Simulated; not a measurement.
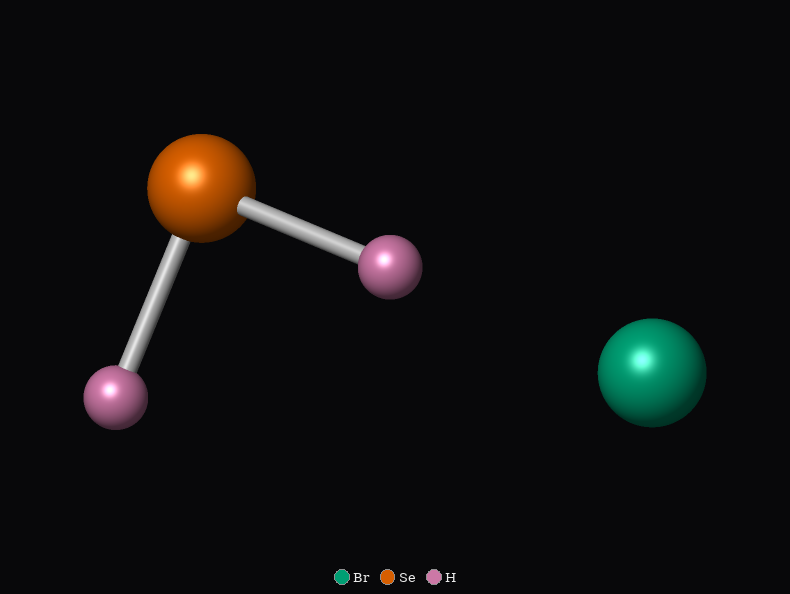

Simulated data, not a measurement (program: the program).

Charge −1, singlet. Geometry: a pair of rigid molecules at a changed separation.

Count the atoms of each element.

Answer. BrH2Se(-), 4 atoms: 1 bromine, 2 hydrogen and 1 selenium. Judged by distances it falls into 2 fragments: Br, H2Se.

Write the SMILES.

Answer. [Br-].[SeH2]

Count the bonded pairs by element.

Answer. 2 Se–H.

The PBE-D4/def2-TZVPPD run behind this (4 atoms in its input) took 1.4 s (wall time) on 2 threads (processor not recorded). The program was a development build.
